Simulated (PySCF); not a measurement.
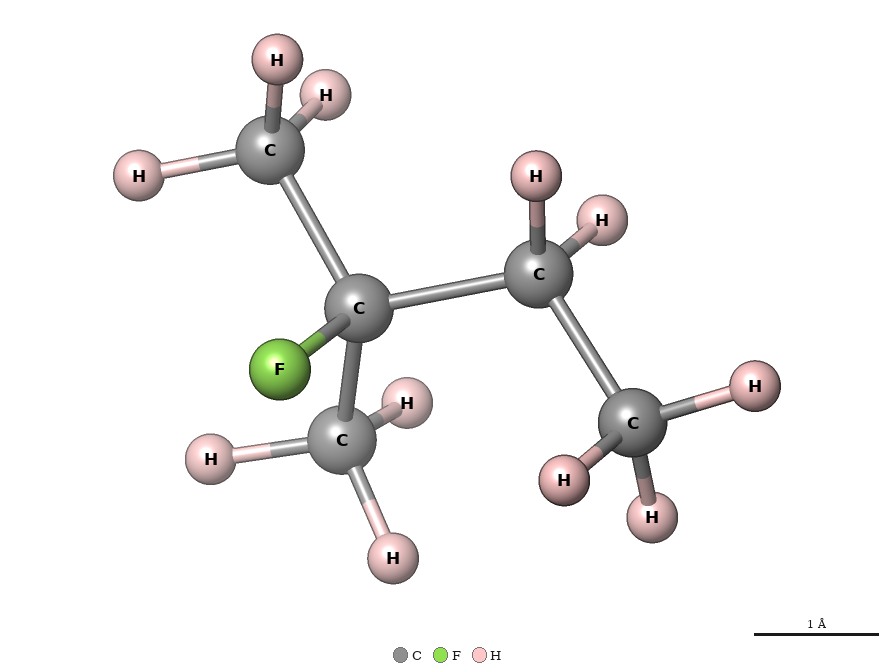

Atoms fade into the background with distance from the viewer. The geometry was computed by an optimisation with PBE0-D3(BJ)/def2-SVP. No frequency run is at hand to confirm it as a minimum. Masses are those of the most abundant isotopes; constants are for the rigid equilibrium geometry.

Question: What kind of rotor is it, and what are its rotational constants in MHz?

Answer: An asymmetric top (C1): A = 4594, B = 2626, C = 2555 MHz. Ray's parameter κ is −0.93, close to the prolate limit.

Timing: the PBE0-D3(BJ)/def2-SVP geometry optimisation behind this (17 atoms in its input) took 34 s of wall time on one thread (processor not recorded).
